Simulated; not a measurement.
C$_{2}$H$_{5}$FSi$_{2}$: geometry relaxation

The run: geometry relaxation of C$_{2}$H$_{5}$FSi$_{2}$, SMILES FC1=C[SiH2][SiH2]1. Method and program: RKS PBE0-D4/def2-SVP.

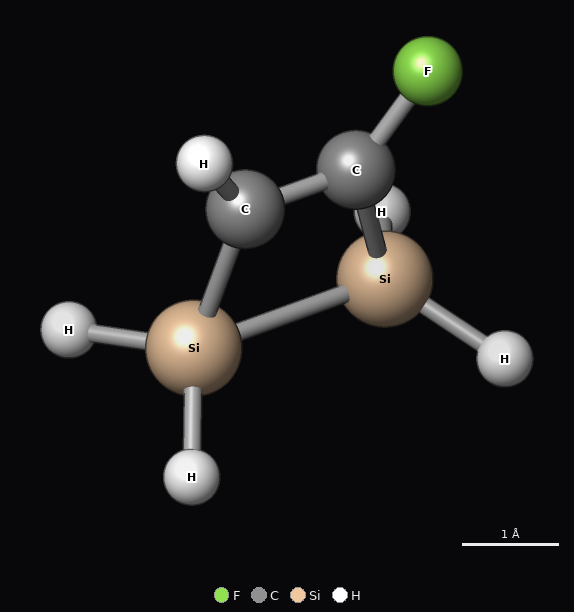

The starting structure (ball-and-stick view, seen at a tilt). Bond lengths as drawn: C–C 1.36 Å, C–F 1.34 Å, C–H 1.10 Å, C–Si 1.89 to 1.91 Å, H–Si 1.51 Å and Si–Si 2.35 Å.

Results in brief

| quantity | value |
| --- | --- |
| outcome | converged |
| total energy | −20605.9957 eV |
| mean-field energy | −20605.7834 eV |
| largest force (length of the vector) at the end | 0.002 eV/Å |
| hardware | 1 thread of Intel Xeon (Granite Rapids), 64 GiB of memory available, shared host |
| wall time | 18 s |
| peak memory | 0.24 GiB |

The input
```yaml
crystal:
  periodic: [false, false, false]
  atoms:
    - { symbol: F, position_ang: [2.204669, 0.315851, 1.316111] }
    - { symbol: C, position_ang: [1.077954, 0.101502, 0.616426] }
    - { symbol: C, position_ang: [0.820068, -1.038336, -0.085753] }
    - { symbol: Si, position_ang: [-0.889269, -0.696302, -0.814251] }
    - { symbol: Si, position_ang: [-0.426461, 1.26252, 0.400139] }
    - { symbol: H, position_ang: [1.517311, -1.892776, -0.143397] }
    - { symbol: H, position_ang: [-0.946297, -0.622365, -2.316723] }
    - { symbol: H, position_ang: [-1.987801, -1.605309, -0.33151] }
    - { symbol: H, position_ang: [-1.166149, 1.571385, 1.674024] }
    - { symbol: H, position_ang: [-0.120825, 2.552631, -0.312267] }
basis:
  gaussian: { orbitals: def2-SVP }
hamiltonian:
  xc: pbe0
  dispersion: d4
output:
  forces: true
relax:
  f_tol: 0.003
  max_steps: 120
```

Run as:
```bash
dft run input.yaml --threads 1 --pin off --max-ram 2560MiB --backend cpu --events-out ev --progress --plain --runs-dir out
```

Output
```
The last accepted step is kept in [file] (removed where the run ends without a failure and the disk answers)
Engine: dft, x86_64-unknown-linux-gnu
Functional definition: PBE0
  parameter a = 0.25
  parameter kappa = 0.804
  parameter beta = 0.06672455060314922
  exchange = (1 - a)*pbe_x(kappa = kappa, mu = beta*pi^2/3) + a*exact_x
  correlation = pbe_c(beta = beta)
1092 factors; integrals over basis functions are off by at most 5.2e-4 eV
mean field evaluation 1: about -20602.2834 eV, gradient 3.7e1 eV
mean field evaluation 2: about -20599.3655 eV, gradient 4.7e1 eV
mean field evaluation 4: about -20605.7204 eV, gradient 3.7e0 eV
mean field evaluation 8: about -20605.7660 eV, gradient 4.1e-2 eV
mean field -20605.76596526 eV, -757.2479321336 hartree, gradient 3.6e-5 eV, S^2 0.000000; 0 other end points of the search recorded, 0 dependent functions left out
the calculation of the forces begins
reference -20605.76599132 eV, -757.2479330912 hartree; 27, 27 occupied and 76, 76 virtual orbitals, 1092 factors
relax step   1: F+E_penalty+E_count = -20605.97734156 eV  Δ(F+E_penalty+E_count) = +0.000e0 eV  max|allowed force component| = 5.401e-1 eV/Å  Δτ_max = 0.0000 Å  (25 SCF iters, accepted)
these checks for a lower state are left out or cut short: starts, cluster_reference, orbital_swaps, neighbouring_geometries, increment
1092 factors; integrals over basis functions are off by at most 5.0e-4 eV
mean field evaluation 16: about -20605.7644 eV, gradient 1.1e0 eV
mean field -20605.78205697 eV, -757.2485234928 hartree, gradient 1.1e-5 eV, S^2 0.000000; 0 other end points of the search recorded, 0 dependent functions left out
the calculation of the forces begins
reference -20605.78208292 eV, -757.2485244467 hartree; 27, 27 occupied and 76, 76 virtual orbitals, 1092 factors
relax step   2: F+E_penalty+E_count = -20605.99410172 eV  Δ(F+E_penalty+E_count) = -1.676e-2 eV  max|allowed force component| = 2.148e-1 eV/Å  Δτ_max = 0.0153 Å  (31 SCF iters, accepted)
these checks for a lower state are left out or cut short: starts, cluster_reference, orbital_swaps, neighbouring_geometries, increment
1092 factors; integrals over basis functions are off by at most 5.0e-4 eV
mean field -20605.78337194 eV, -757.2485718173 hartree, gradient 9.7e-6 eV, S^2 0.000000; 0 other end points of the search recorded, 0 dependent functions left out
the calculation of the forces begins
reference -20605.78339786 eV, -757.2485727699 hartree; 27, 27 occupied and 76, 76 virtual orbitals, 1092 factors
relax step   3: F+E_penalty+E_count = -20605.99562998 eV  Δ(F+E_penalty+E_count) = -1.528e-3 eV  max|allowed force component| = 3.022e-2 eV/Å  Δτ_max = 0.0073 Å  (25 SCF iters, accepted)
these checks for a lower state are left out or cut short: starts, cluster_reference, orbital_swaps, neighbouring_geometries, increment
1092 factors; integrals over basis functions are off by at most 5.0e-4 eV
mean field evaluation 32: about -20605.7834 eV, gradient 8.5e-5 eV
mean field -20605.78338744 eV, -757.2485723867 hartree, gradient 8.5e-5 eV, S^2 0.000000; 0 other end points of the search recorded, 0 dependent functions left out
the calculation of the forces begins
reference -20605.78341336 eV, -757.2485733393 hartree; 27, 27 occupied and 76, 76 virtual orbitals, 1092 factors
relax step   4: F+E_penalty+E_count = -20605.99564832 eV  Δ(F+E_penalty+E_count) = -1.834e-5 eV  max|allowed force component| = 9.871e-3 eV/Å  Δτ_max = 0.0011 Å  (20 SCF iters, accepted)
these checks for a lower state are left out or cut short: starts, cluster_reference, orbital_swaps, neighbouring_geometries, increment
1092 factors; integrals over basis functions are off by at most 5.0e-4 eV
mean field -20605.78339730 eV, -757.2485727491 hartree, gradient 4.5e-5 eV, S^2 0.000000; 0 other end points of the search recorded, 0 dependent functions left out
the calculation of the forces begins
reference -20605.78342322 eV, -757.2485737017 hartree; 27, 27 occupied and 76, 76 virtual orbitals, 1092 factors
relax step   5: F+E_penalty+E_count = -20605.99565481 eV  Δ(F+E_penalty+E_count) = -6.492e-6 eV  max|allowed force component| = 1.949e-3 eV/Å  Δτ_max = 0.0010 Å  (19 SCF iters, accepted)
```

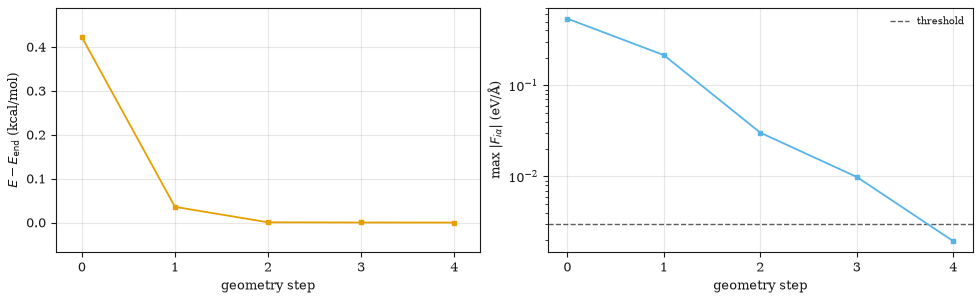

Progress of the relaxation, step by step (the first geometry is step 0 here and step 1 in the log).

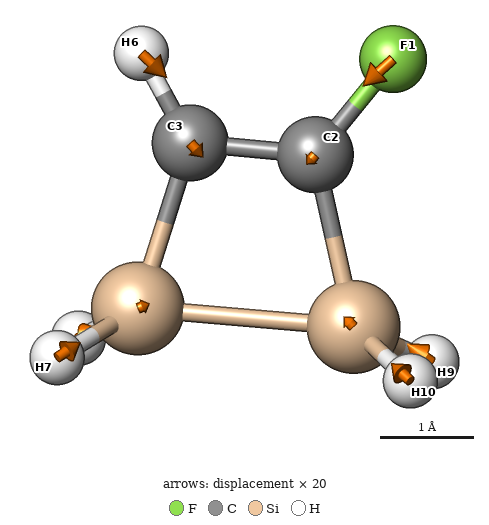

The starting structure with the displacements as orange arrows, magnified 20 times (ball-and-stick view, seen on its broad side). The two geometries are laid on each other by the best rigid fit. Over 4 geometry steps the energy falls by 0.42 kcal/mol. The largest force component goes from 0.54 to 0.0019 eV/Å. The atom that moves furthest after the best rigid fit is F1 (0.023 Å). By element the largest moves are F 0.023 Å, H 0.020 Å, C 0.011 Å, Si 0.008 Å. Distances before and after: F1–C2 1.343 → 1.329 Å, C2–C3 1.363 → 1.351 Å, Si4–Si5 2.351 → 2.339 Å, C2–Si5 1.913 → 1.901 Å. (Atoms are counted from 1 in the order of the input.)

```
1092 factors; integrals over basis functions are off by at most 5.0e-4 eV
mean field -20605.78339730 eV, -757.2485727491 hartree, gradient 4.5e-5 eV, S^2 0.000000; 1 other end points of the search recorded, 0 dependent functions left out
the calculation of the forces begins
reference -20605.78342322 eV, -757.2485737017 hartree; 27, 27 occupied and 76, 76 virtual orbitals, 1092 factors
Total energy: -20605.99568073 eV, -757.2563740213 hartree
Atom 0 at     2.187753     0.309649     1.302567 Å, force     0.001246    -0.000211     0.000481 eV/Å
Atom 1 at     1.072141     0.100306     0.612038 Å, force    -0.001949     0.001071    -0.000868 eV/Å
Atom 2 at     0.814666    -1.029259    -0.083258 Å, force    -0.000735    -0.000440    -0.000382 eV/Å
Atom 3 at    -0.885220    -0.692331    -0.809899 Å, force    -0.000311    -0.000054    -0.000285 eV/Å
Atom 4 at    -0.422669     1.255792     0.398227 Å, force     0.001165    -0.001077     0.000280 eV/Å
Atom 5 at     1.508735    -1.876042    -0.137994 Å, force     0.000741     0.000603     0.000815 eV/Å
Atom 6 at    -0.939877    -0.619499    -2.301460 Å, force    -0.000089     0.000027    -0.000077 eV/Å
Atom 7 at    -1.975366    -1.595348    -0.331155 Å, force    -0.000117     0.000041    -0.000085 eV/Å
Atom 8 at    -1.157204     1.559376     1.663240 Å, force     0.000032     0.000053     0.000003 eV/Å
Atom 9 at    -0.119758     2.536157    -0.309506 Å, force     0.000018    -0.000012     0.000119 eV/Å
Dipole moment:    -0.175577    -0.023211    -0.103870 e Å
```

Trajectory as extended XYZ (Å, eV, eV/Å), 5 frames, from step=1 to step=5
```
10
Properties=species:S:1:pos:R:3:forces:R:3 step=1 energy=-20605.97734
F     2.2047    0.3159    1.3161   -0.5401  -0.1286  -0.3481
C     1.0780    0.1015    0.6164    0.1996  -0.3461  -0.0671
C     0.8201   -1.0383   -0.0858    0.1517   0.4130   0.2859
Si   -0.8893   -0.6963   -0.8143    0.0442  -0.0286   0.0117
Si   -0.4265    1.2625    0.4001    0.0935  -0.0209   0.0352
H     1.5173   -1.8928   -0.1434   -0.1687   0.2279   0.0241
H    -0.9463   -0.6224   -2.3167    0.0115  -0.0095   0.1983
H    -1.9878   -1.6053   -0.3315    0.1467   0.1181  -0.0619
H    -1.1661    1.5714    1.6740    0.0990  -0.0497  -0.1687
H    -0.1208    2.5526   -0.3123   -0.0375  -0.1756   0.0905
10
Properties=species:S:1:pos:R:3:forces:R:3 step=2 energy=-20605.99410
F     2.1929    0.3111    1.3075   -0.2148  -0.0442  -0.1363
C     1.0729    0.0998    0.6127    0.1286  -0.0315   0.0531
C     0.8172   -1.0319   -0.0838   -0.0080   0.0876   0.0383
Si   -0.8869   -0.6918   -0.8104    0.0415  -0.0336   0.0038
Si   -0.4248    1.2574    0.3979    0.0532  -0.0148   0.0216
H     1.5119   -1.8804   -0.1400   -0.0398   0.0555   0.0080
H    -0.9419   -0.6186   -2.3041    0.0006  -0.0023   0.0408
H    -1.9780   -1.5966   -0.3302    0.0292   0.0256  -0.0138
H    -1.1604    1.5611    1.6649    0.0203  -0.0067  -0.0367
H    -0.1198    2.5388   -0.3118   -0.0108  -0.0356   0.0212
10
Properties=species:S:1:pos:R:3:forces:R:3 step=3 energy=-20605.99563
F     2.1875    0.3099    1.3027   -0.0133  -0.0021  -0.0058
C     1.0716    0.1000    0.6119    0.0302   0.0160   0.0202
C     0.8155   -1.0294   -0.0834   -0.0302  -0.0068  -0.0152
Si   -0.8851   -0.6921   -0.8101    0.0084  -0.0038   0.0058
Si   -0.4228    1.2557    0.3986   -0.0012  -0.0042  -0.0061
H     1.5089   -1.8765   -0.1380    0.0068  -0.0007   0.0005
H    -0.9402   -0.6193   -2.3016    0.0004   0.0004  -0.0012
H    -1.9750   -1.5950   -0.3309   -0.0015  -0.0016  -0.0003
H    -1.1574    1.5598    1.6632   -0.0009  -0.0006   0.0029
H    -0.1197    2.5356   -0.3096    0.0013   0.0033  -0.0009
10
Properties=species:S:1:pos:R:3:forces:R:3 step=4 energy=-20605.99565
F     2.1871    0.3096    1.3033    0.0000   0.0010  -0.0034
C     1.0719    0.1004    0.6119    0.0064  -0.0008   0.0098
C     0.8148   -1.0293   -0.0831   -0.0076   0.0008  -0.0099
Si   -0.8854   -0.6924   -0.8097    0.0037   0.0001  -0.0006
Si   -0.4225    1.2559    0.3981   -0.0026  -0.0011  -0.0001
H     1.5091   -1.8757   -0.1388    0.0017  -0.0015   0.0040
H    -0.9402   -0.6194   -2.3012   -0.0002  -0.0004  -0.0010
H    -1.9753   -1.5958   -0.3310   -0.0004   0.0005   0.0005
H    -1.1571    1.5594    1.6630   -0.0004   0.0010   0.0011
H    -0.1191    2.5361   -0.3096   -0.0005   0.0004  -0.0006
10
Properties=species:S:1:pos:R:3:forces:R:3 step=5 energy=-20605.99565
F     2.1878    0.3096    1.3026    0.0012  -0.0002   0.0005
C     1.0721    0.1003    0.6120   -0.0019   0.0011  -0.0009
C     0.8147   -1.0293   -0.0833   -0.0007  -0.0004  -0.0004
Si   -0.8852   -0.6923   -0.8099   -0.0003  -0.0001  -0.0003
Si   -0.4227    1.2558    0.3982    0.0012  -0.0011   0.0003
H     1.5087   -1.8760   -0.1380    0.0007   0.0006   0.0008
H    -0.9399   -0.6195   -2.3015   -0.0001   0.0000  -0.0001
H    -1.9754   -1.5953   -0.3312   -0.0001   0.0000  -0.0001
H    -1.1572    1.5594    1.6632    0.0000   0.0001   0.0000
H    -0.1198    2.5362   -0.3095    0.0000   0.0000   0.0001
```
